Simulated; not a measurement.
**Decaying states in the gap of SrMg2BiAs**

Wanted: the relaxed cell of SrMg2BiAs, its band edges and its decay constants. It is built by putting Bi for part of the As in the SrMg2As2 structure of space group P-3m1, with the volume rescaled by atomic radii. The parent structure comes from the Materials Project.

Main program and level: unnamed code; PBEsol DFT, plane waves, PAW files, in the first sound run; inputs show where later runs differ.

The structure was built from a prototype and need not be the compound's stable phase.

### Step 1. The starting structure

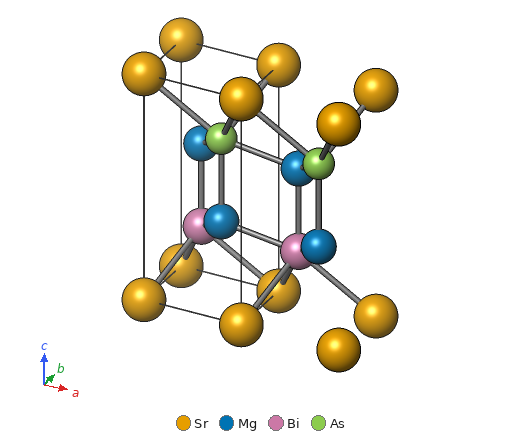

Start, viewed slightly off an axis; strontium orange, magnesium blue, bismuth pink, arsenic green. 2×1×1 cells are drawn. Bonds to atoms that aren't drawn are left out. Some periodic images of atoms are drawn too.

### Step 2. Cell and atoms at rest

The substituted atoms don't fit the parent's cell, so cell and atoms relax together. A small smearing keeps the run stable in case the gap closes on the way.

Input file input.yaml:

```yaml
crystal:
  lattice:
    - [4.5173068855, 0.0, 0.0]
    - [-2.2586534428, 3.9121025195, 0.0]
    - [0.0, 0.0, 7.5841508546]
  atoms:
    - { symbol: Sr, position: [0.0, 0.0, 0.0] }
    - { symbol: Mg, position: [0.6666666667, 0.3333333333, 0.37093538] }
    - { symbol: Mg, position: [0.3333333333, 0.6666666667, 0.62906462] }
    - { symbol: Bi, position: [0.3333333333, 0.6666666667, 0.26262806] }
    - { symbol: As, position: [0.6666666667, 0.3333333333, 0.73737194] }
kpoints:
  mp_grid: { grid: [6, 6, 4] }
scf:
  occupations: { method: gaussian, width: 0.03 }
hamiltonian:
  xc: pbesol
output:
  forces: true
  stress: true
relax:
  f_tol: 0.02
  max_steps: 60
  cell: {}
```

Started as:

```bash
> dft run input.yaml --threads 2 --pin off --max-ram 4096MiB --backend cpu --events-out ev --progress --plain --runs-dir out
```

Numbers of over 12 decimals in the logs are rounded to 6 here.

The log of the run:

```text
Engine: dft, aarch64-unknown-linux-gnu
Pseudopotentials: kind: paw
Pseudopotential: Sr, paw, valence charge 10, recommended cutoff 420 eV (normal), Sr.paw
Pseudopotential: Mg, paw, valence charge 10, recommended cutoff 420 eV (normal), Mg.paw
Pseudopotential: Bi, paw, valence charge 15, recommended cutoff 420 eV (normal), Bi.paw
Pseudopotential: As, paw, valence charge 15, recommended cutoff 420 eV (normal), As.paw
Functional definition: PBEsol
  exchange = pbesol_x
  correlation = pbesol_c
Crystal: 5 atoms, lattice volume = 134.028 Å³
Basis set: ecut = 420 eV, 2635 PW (Γ), exchange–correlation on 64×64×108 points (8 copies of the dense FFT grid, shifted against one another)
Bands: 36, of which v1, the nominal top of the filled ones, is band 30 counted from 1 (29 counted from 0)
Symmetry: 6 space group operations
Space group: P3m1 (ITA 156), of the structure as read, at distance tolerance 5.1e-5 Å
k-points: 24 of 144 (time reversal used)
Non-local potential: Sr, projectors of the file, l = 0: 3, l = 1: 2, l = 2: 2
Non-local potential: Mg, projectors of the file, l = 0: 3, l = 1: 2, l = 2: 1
Non-local potential: Bi, projectors of the file, l = 0: 2, l = 1: 2, l = 2: 2, l = 3: 2
Non-local potential: As, projectors of the file, l = 0: 2, l = 1: 2, l = 2: 3, l = 3: 1
PAW form: soft (Blöchl's): semilocal exchange-correlation on the pseudo side does not see the compensation charge
PAW frozen core: Sr, regenerated for the run's functional, and the local potential with it (the file was generated under x = pbe(κ = 0.804, μ = 0.219515), c = pbe(β = 0.066725))
PAW frozen core: Mg, regenerated for the run's functional, and the local potential with it (the file was generated under x = pbe(κ = 0.804, μ = 0.219515), c = pbe(β = 0.066725))
PAW frozen core: Bi, regenerated for the run's functional, and the local potential with it (the file was generated under x = pbe(κ = 0.804, μ = 0.219515), c = pbe(β = 0.066725))
PAW frozen core: As, regenerated for the run's functional, and the local potential with it (the file was generated under x = pbe(κ = 0.804, μ = 0.219515), c = pbe(β = 0.066725))
PAW one-centre angular grid: Sr, 110 points (default); XC on 64 Gauss nodes
PAW one-centre angular grid: Mg, 110 points (default); XC on 64 Gauss nodes
PAW one-centre angular grid: Bi, 590 points (default); XC on 64 Gauss nodes
PAW one-centre angular grid: As, 590 points (default); XC on 64 Gauss nodes
Initial density: superposition of atomic densities (neutral atoms: chi_scale 0, normalization atom), corrected by the library's trained network
Initial wavefunctions: pseudopotential atomic-orbital guess
Functional: x = pbesol(κ = 0.804, μ = 0.123457), c = pbesol(β = 0.046)
SCF iter   1: F=—  HF=-24374.892137 eV  |F-HF|=—  |Δ(HF+E_count)|=         —  Δρ=2.76e-3  dr2=2.54e-2  ethr=1.77e-3  ⟨swp⟩=9.0  Hψ=4298  notcnv=0  defer=1
preconditioner: auto → Resta (q_TF=auto, 2.386 Å⁻¹)  ε∞=4.0  [insulator: Δε(μ)=0.921 eV  Ē_g=7.357 eV  σ=0.030 eV  W_gap=1.00  n_scr=34 (ndim 8)  ℏωp=12.8 eV  f_vac=0.019  D(μ)=0.00/eV (n_scr^D=0)  ε∞_Penn≈4.0]
SCF iter   2: F=—  HF=-24374.887101 eV  |F-HF|=—  |Δ(HF+E_count)|=   5.04e-3  Δρ=1.49e-3  dr2=7.86e-3  ethr=4.24e-5  ⟨swp⟩=2.2  Hψ=1670  notcnv=0  defer=34
SCF iter   3: F=—  HF=-24374.885745 eV  |F-HF|=—  |Δ(HF+E_count)|=   1.36e-3  Δρ=5.33e-4  dr2=1.23e-3  ethr=1.31e-5  ⟨swp⟩=2.5  Hψ=1501  notcnv=0  defer=34
SCF iter   4: F=—  HF=-24374.885511 eV  |F-HF|=—  |Δ(HF+E_count)|=   2.34e-4  Δρ=2.54e-4  dr2=2.09e-4  ethr=2.05e-6  ⟨swp⟩=2.0  Hψ=1335  notcnv=0  defer=34
SCF iter   5: F=—  HF=-24374.885517 eV  |F-HF|=—  |Δ(HF+E_count)|=   6.09e-6  Δρ=7.50e-5  dr2=3.56e-5  ethr=3.48e-7  ⟨swp⟩=2.0  Hψ=974  notcnv=0  defer=34
SCF iter   6: F=—  HF=-24374.885496 eV  |F-HF|=—  |Δ(HF+E_count)|=   2.10e-5  Δρ=3.29e-5  dr2=2.72e-6  ethr=5.94e-8  ⟨swp⟩=2.0  Hψ=1339  notcnv=0  defer=34
SCF iter   7: F=—  HF=-24374.885497 eV  |F-HF|=—  |Δ(HF+E_count)|=   5.64e-7  Δρ=8.54e-6  dr2=1.81e-7  ethr=4.54e-9  ⟨swp⟩=2.0  Hψ=1339  notcnv=0  defer=34
SCF iter   8: F=-24374.885497 eV  HF=-24374.885497 eV  |F-HF|=2.23e-8  |Δ(HF+E_count)|=   1.19e-7  Δρ=2.52e-6  dr2=3.77e-8  ethr=1.67e-10  ⟨swp⟩=5.0  Hψ=3461  notcnv=0
SCF 1 converged in 8 iterations: F = -24374.885497 eV  dr2 = 3.77e-8
  greatest PAW one-centre occupation: 1.000 electrons in one spin orbital (limit 2), on the Mg atom at site 1 (counted from 0), in its partial waves of l = 0
relax step   1: F+E_penalty+E_count = -24374.88549681 eV  Δ(F+E_penalty+E_count) = +0.000e0 eV  max|allowed force component| = 9.080e-1 eV/Å  Δτ_max = 0.0000 Å  P = +2.639 GPa  Ω = 134.028 Å³  (8 SCF iters, dr2 threshold 1.00e-7 eV, accepted)
Crystal: 5 atoms, lattice volume = 141.597 Å³
Basis set: ecut = 420 eV, 2779 PW (Γ), exchange–correlation on 64×64×108 points (8 copies of the dense FFT grid, shifted against one another)
Initial density: handed on by an earlier stage of this run
Initial wavefunctions: those handed on with the density
iter 1 solved again at ethr=1.99e-4 eV; its pass at ethr=3.10e-3 eV (dr2=1.19e-1 eV) is discarded
SCF iter   1: F=—  HF=-24375.084550 eV  |F-HF|=—  |Δ(HF+E_count)|=         —  Δρ=9.64e-3  dr2=1.19e-1  ethr=1.99e-4  ⟨swp⟩=1.9  Hψ=4924  notcnv=0
preconditioner: auto → Resta (q_TF=auto, 2.365 Å⁻¹)  ε∞=4.1  [insulator: Δε(μ)=0.112 eV  Ē_g=7.119 eV  σ=0.030 eV  W_gap=0.99  n_scr=34 (ndim 8)  ℏωp=12.5 eV  f_vac=0.025  D(μ)=0.02/eV (n_scr^D=0)  ε∞_Penn≈4.1]
SCF iter   2: F=—  HF=-24375.059992 eV  |F-HF|=—  |Δ(HF+E_count)|=   2.46e-2  Δρ=4.95e-3  dr2=2.81e-2  ethr=1.98e-4  ⟨swp⟩=2.3  Hψ=1390  notcnv=0
SCF iter   3: F=—  HF=-24375.056005 eV  |F-HF|=—  |Δ(HF+E_count)|=   3.99e-3  Δρ=9.44e-4  dr2=1.75e-3  ethr=4.68e-5  ⟨swp⟩=2.8  Hψ=1556  notcnv=0
SCF iter   4: F=—  HF=-24375.056207 eV  |F-HF|=—  |Δ(HF+E_count)|=   2.02e-4  Δρ=2.76e-4  dr2=2.37e-4  ethr=2.91e-6  ⟨swp⟩=2.0  Hψ=1371  notcnv=0
SCF iter   5: F=—  HF=-24375.056175 eV  |F-HF|=—  |Δ(HF+E_count)|=   3.18e-5  Δρ=1.28e-4  dr2=4.47e-5  ethr=3.95e-7  ⟨swp⟩=2.0  Hψ=1367  notcnv=0
SCF iter   6: F=—  HF=-24375.056168 eV  |F-HF|=—  |Δ(HF+E_count)|=   6.84e-6  Δρ=4.47e-5  dr2=4.51e-6  ethr=7.44e-8  ⟨swp⟩=2.0  Hψ=1368  notcnv=0
SCF iter   7: F=-24375.056171 eV  HF=-24375.056171 eV  |F-HF|=1.82e-7  |Δ(HF+E_count)|=   2.35e-6  Δρ=1.11e-5  dr2=2.66e-7  ethr=8.33e-10  ⟨swp⟩=4.8  Hψ=3807  notcnv=0
SCF 2 converged in 7 iterations: F = -24375.056171 eV  dr2 = 2.66e-7
relax step   2: F+E_penalty+E_count = -24375.05617085 eV  Δ(F+E_penalty+E_count) = -1.707e-1 eV  max|allowed force component| = 4.844e-1 eV/Å  Δτ_max = 0.1950 Å  P = -0.855 GPa  Ω = 141.597 Å³  energy of the carried Pulay correction = -5.246e-4 eV  (7 SCF iters, dr2 threshold 5.00e-7 eV, accepted)
Crystal: 5 atoms, lattice volume = 139.646 Å³
Basis set: ecut = 420 eV, 2743 PW (Γ), exchange–correlation on 64×64×108 points (8 copies of the dense FFT grid, shifted against one another)
iter 1 solved again at ethr=1.51e-5 eV; its pass at ethr=3.10e-3 eV (dr2=9.06e-3 eV) is discarded
SCF iter   1: F=—  HF=-24375.114085 eV  |F-HF|=—  |Δ(HF+E_count)|=         —  Δρ=2.91e-3  dr2=9.48e-3  ethr=1.51e-5  ⟨swp⟩=2.4  Hψ=5004  notcnv=0
preconditioner: auto → Resta (q_TF=auto, 2.370 Å⁻¹)  ε∞=4.1  [insulator: Δε(μ)=0.435 eV  Ē_g=7.192 eV  σ=0.030 eV  W_gap=1.00  n_scr=34 (ndim 8)  ℏωp=12.6 eV  f_vac=0.017  D(μ)=0.00/eV (n_scr^D=0)  ε∞_Penn≈4.1]
SCF iter   2: F=—  HF=-24375.112005 eV  |F-HF|=—  |Δ(HF+E_count)|=   2.08e-3  Δρ=1.51e-3  dr2=2.51e-3  ethr=1.51e-5  ⟨swp⟩=2.1  Hψ=1539  notcnv=0
SCF iter   3: F=—  HF=-24375.111598 eV  |F-HF|=—  |Δ(HF+E_count)|=   4.08e-4  Δρ=2.15e-4  dr2=9.46e-5  ethr=4.18e-6  ⟨swp⟩=2.0  Hψ=1526  notcnv=0
SCF iter   4: F=—  HF=-24375.111604 eV  |F-HF|=—  |Δ(HF+E_count)|=   6.06e-6  Δρ=6.12e-5  dr2=1.22e-5  ethr=1.58e-7  ⟨swp⟩=2.0  Hψ=1008  notcnv=0
SCF iter   5: F=—  HF=-24375.111605 eV  |F-HF|=—  |Δ(HF+E_count)|=   8.87e-7  Δρ=1.74e-5  dr2=9.74e-7  ethr=2.03e-8  ⟨swp⟩=2.0  Hψ=1385  notcnv=0
SCF iter   6: F=-24375.111604 eV  HF=-24375.111605 eV  |F-HF|=2.42e-7  |Δ(HF+E_count)|=   7.99e-8  Δρ=6.99e-6  dr2=1.23e-7  ethr=8.33e-10  ⟨swp⟩=5.0  Hψ=3501  notcnv=0
SCF 3 converged in 6 iterations: F = -24375.111604 eV  dr2 = 1.23e-7
relax step   3: F+E_penalty+E_count = -24375.11160447 eV  Δ(F+E_penalty+E_count) = -5.543e-2 eV  max|allowed force component| = 1.477e-1 eV/Å  Δτ_max = 0.0607 Å  P = -0.155 GPa  Ω = 139.646 Å³  energy of the carried Pulay correction = -3.922e-4 eV  (6 SCF iters, dr2 threshold 5.00e-7 eV, accepted)
[...]
relax step   4: F+E_penalty+E_count = -24375.11479392 eV  Δ(F+E_penalty+E_count) = -3.189e-3 eV  max|allowed force component| = 1.393e-2 eV/Å  Δτ_max = 0.0333 Å  P = +0.115 GPa  Ω = 138.976 Å³  energy of the carried Pulay correction = -3.463e-4 eV  (5 SCF iters, dr2 threshold 5.00e-7 eV, accepted)
[...]
relax step   5: F+E_penalty+E_count = -24375.11494971 eV  Δ(F+E_penalty+E_count) = -1.558e-4 eV  max|allowed force component| = 3.607e-3 eV/Å  Δτ_max = 0.0029 Å  P = +0.015 GPa  Ω = 139.259 Å³  energy of the carried Pulay correction = -3.657e-4 eV  (5 SCF iters, dr2 threshold 4.38e-8 eV, accepted)
Initial wavefunctions: pseudopotential atomic-orbital guess (no wavefunctions were taken with the density)
iter 1 solved again at ethr=2.39e-6 eV; its pass at ethr=3.10e-3 eV (dr2=1.44e-3 eV) is discarded
SCF iter   1: F=—  HF=-24375.115208 eV  |F-HF|=—  |Δ(HF+E_count)|=         —  Δρ=1.45e-4  dr2=7.92e-7  ethr=2.39e-6  ⟨swp⟩=3.4  Hψ=6521  notcnv=0
eigensolver tolerance schedule: the retry pair's looser diagonalisation over-reported the residual by 1813.64 of it (diagonalisation noise at an unbounded share of the residual, at the tolerance the schedule requests for it); recorded, not acted on — ethr = c·dr2/N_el stays at c = 1.0e-1
preconditioner: auto → Resta (q_TF=auto, 2.371 Å⁻¹)  ε∞=4.0  [insulator: Δε(μ)=0.486 eV  Ē_g=7.208 eV  σ=0.030 eV  W_gap=1.00  n_scr=34 (ndim 8)  ℏωp=12.6 eV  f_vac=0.017  D(μ)=0.00/eV (n_scr^D=0)  ε∞_Penn≈4.0]
SCF iter   2: F=—  HF=-24375.115284 eV  |F-HF|=—  |Δ(HF+E_count)|=   7.61e-5  Δρ=7.32e-5  dr2=2.08e-7  ethr=1.32e-9  ⟨swp⟩=3.0  Hψ=1994  notcnv=0
SCF iter   3: F=—  HF=-24375.115307 eV  |F-HF|=—  |Δ(HF+E_count)|=   2.28e-5  Δρ=1.25e-5  dr2=1.01e-8  ethr=3.47e-10  ⟨swp⟩=2.1  Hψ=1089  notcnv=0
SCF iter   4: F=—  HF=-24375.115308 eV  |F-HF|=—  |Δ(HF+E_count)|=   6.64e-7  Δρ=7.17e-7  dr2=9.86e-10  ethr=1.69e-11  ⟨swp⟩=2.1  Hψ=1368  notcnv=0
SCF iter   5: F=—  HF=-24375.115308 eV  |F-HF|=—  |Δ(HF+E_count)|=  3.64e-11  Δρ=3.33e-7  dr2=2.71e-10  ethr=1.64e-12  ⟨swp⟩=2.1  Hψ=1390  notcnv=0
SCF iter   6: F=-24375.115308 eV  HF=-24375.115308 eV  |F-HF|=2.18e-11  |Δ(HF+E_count)|=  1.89e-10  Δρ=1.12e-7  dr2=3.58e-11  ethr=1.00e-12  ⟨swp⟩=4.0  Hψ=3665  notcnv=0
SCF 6 converged in 6 iterations: F = -24375.115308 eV  dr2 = 3.58e-11
relax step   6: F+E_penalty+E_count = -24375.11530794 eV  Δ(F+E_penalty+E_count) = -3.582e-4 eV  max|allowed force component| = 3.609e-3 eV/Å  Δτ_max = 0.0000 Å  P = +0.015 GPa  Ω = 139.259 Å³  stress off target by 1.84e-2 GPa  SCF on the basis re-selected at this cell (its energy is not comparable with the rows above)  (6 SCF iters)
basis re-selected at this cell: Δ(F+E_penalty+E_count) = -3.582e-4 eV, ΔP = -0.000 GPa vs the last step (what re-selecting the basis moved, of the pressure what is left beyond the Pulay correction that the steps carried, after the strain that the cell walked since its last selection, with what the two solves' SCF thresholds leave and, on support functions, any second-order correction that the steps lacked; it is no m [...]
SCF converged after 6 iterations
Free energy (F): -24375.115308 eV
Harris-Foulkes:  -24375.115308 eV  (|F-HF|=2.18e-11)
Internal energy: -24375.115308 eV  (E = F + TS)
E sigma→0 (E₀):  -24375.115308 eV
Fermi energy:    7.857878 eV
--- Per-component energies (eV) ---
  E_band       = -1165.366936
  E_kinetic    = 805.765526
  E_local      = -7690.808673  (includes V_loc(G=0)·N_el)
  E_nonlocal   = 286.062798
  E_hartree    = 3023.101210
  E_xc         = -458.102836
  E_vxc        = -459.860143  (∫ρ·V_xc dr)
  E_paw        = -15510.645397  (= ΣΔE_a)
  E_vpaw       = -152.728538  (= ΣTr[D̂ρ^β])
  E_aug_tail   = -0.000462  (compensation charges beyond the density's cutoff)
  E_ewald      = -4831.795726
  E_core_change = 1.308253  (= ΣΔE_core)
  E_smearing   = -0.000000  (= −TS)
  E_closure    = 0.000000  (closes the sum)
  Σ components = -24375.115308   (vs F -24375.115308, Δ=0.00e0)
--- Forces (eV/Å), atoms counted from 1 ---
  atom   1  Sr     0.00000000     0.00000000    -0.00299432
  atom   2  Mg     0.00000000    -0.00000000     0.00360910
  atom   3  Mg    -0.00000000     0.00000000    -0.00250246
  atom   4  Bi    -0.00000000     0.00000000     0.00104983
  atom   5  As     0.00000000     0.00000000     0.00083806
  max |Σ_I F_I| component: 1.94e-7 eV/Å
--- Stress (GPa, compression-positive) ---
        0.018408       0.000000       0.000000
        0.000000       0.018408       0.000000
        0.000000       0.000000       0.008082
  P = ⅓ Tr σ = 0.0150 GPa (0.150 kbar)
--- Relaxed structure (5 steps of the walk, 5 accepted, 1 SCFs on fresh bases) ---
  F+E_penalty+E_count = -24375.11530794 eV   max|allowed force component| = 3.609e-3 eV/Å   (the final SCF, on the basis selected at the relaxed cell)
  cell:  # Å, volume = 139.2588 Å³
    - [4.595053, 2.936436726434864e-11, 7.08283471686321e-18]
    - [-2.297527, 3.979433, -1.2341604515701353e-18]
    - [1.189144070406518e-17, 4.472936063141394e-18, 7.615722]
  atoms:
    - { symbol: Sr, position: [-3.256734605551788e-18, -1.0855782018292342e-18, -0.017472] }
    - { symbol: Mg, position: [0.666667, 0.333333, 0.387194] }
    - { symbol: Mg, position: [0.333333, 0.666667, 0.639006] }
    - { symbol: Bi, position: [0.333333, 0.666667, 0.249539] }
    - { symbol: As, position: [0.666667, 0.333333, 0.741732] }
```

The job ended after 31 s (2 threads of Arm Neoverse V2, shared host; peak memory 0.44 GiB; 61 s of CPU time).

The steps of the relaxation:

```tsv
step	energy less that of the first step (eV)	largest force component (eV/Å)	pressure (GPa)	volume (Å³)
1	0.0000	0.9080	2.64	134.03
2	-0.1707	0.4844	-0.85	141.60
3	-0.2261	0.1477	-0.15	139.65
4	-0.2293	0.0139	0.11	138.98
5	-0.2295	0.0036	0.02	139.26
6*	-0.2298	0.0036	0.01	139.26
```

Relaxation steps marked * repeat the geometry before them on a plane-wave basis chosen anew for their cell, so energy and pressure can jump there.

Forces are held to the 6 operations that the run works with; a distortion that breaks them can't arise in this run.

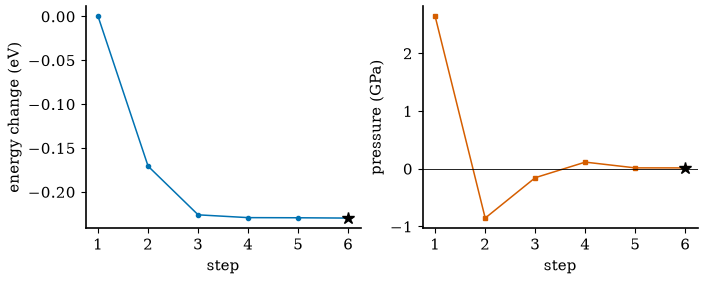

Energy and pressure along the relaxation. Stars mark steps on a basis chosen anew.

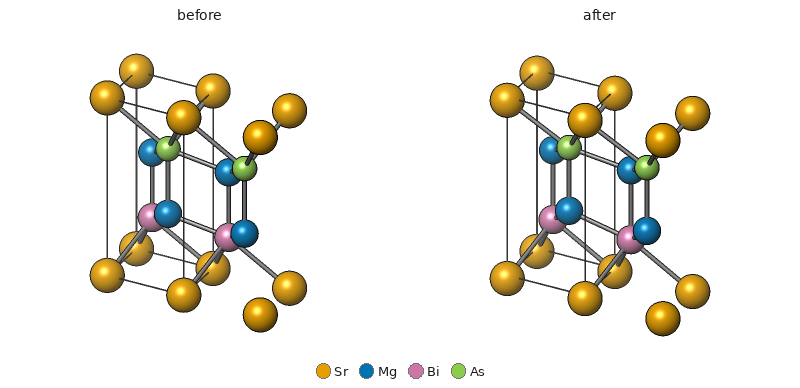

The structure before and after the relaxation, drawn at the same scale. Bonds to atoms that aren't drawn are left out.

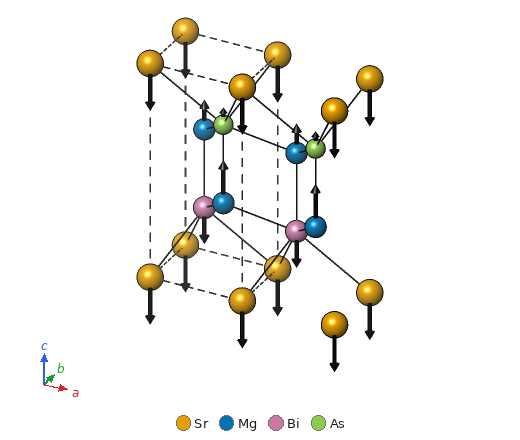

Displacements in the relaxation, exaggerated, measured against the changing cell; the longest in the cell stands for 0.13 Å. Bonds to atoms that aren't drawn are left out. 2×1×1 cells are drawn. Some periodic images of atoms are drawn too.

```tsv
conventional cell, symmetrised	before	after	change
a (Å)	4.517	4.595	+1.7 %
b (Å)	4.517	4.595	+1.7 %
c (Å)	7.584	7.616	+0.4 %
volume (Å³/atom)	26.81	27.85	+3.9 %
```

The atoms that moved most (Å, as changes of fractional coordinates times the final cell):

```tsv
atom	dx	dy	dz	length
Sr1	0.000	0.000	-0.133	0.133
Mg2	0.000	0.000	0.124	0.124
Bi4	0.000	0.000	-0.100	0.100
Mg3	0.000	0.000	0.076	0.076
As5	0.000	0.000	0.033	0.033
```

The relaxed structure:

```xyz
5
Lattice="4.5951 0.0000 0.0000 -2.2975 3.9794 0.0000 0.0000 0.0000 7.6157" Properties=species:S:1:pos:R:3 pbc="T T T"
Sr    0.0000    0.0000   -0.1331
Mg    2.2975    1.3265    2.9488
Mg    0.0000    2.6530    4.8665
Bi    0.0000    2.6530    1.9004
As    2.2975    1.3265    5.6488
```

Numbers from this step:

| Property | Result |
| --- | --- |
| free energy | -24375.1153 eV |
| Fermi energy | 7.858 eV |
| pressure | 0.01497 GPa |

The largest force component on a free atom ends at 0.0036 eV/Å.

(Part 1 of 2 ends here.)

[Logs are printed without paths, hosts, clocks, repeated set-up lines and the standing remarks that a program may print on its own settings, such as how far it seeks lower states.]

[Hosts, paths, dates, database ids (printed as entryN), source tags and the programs' standing remarks are cut or masked in the printed files.]
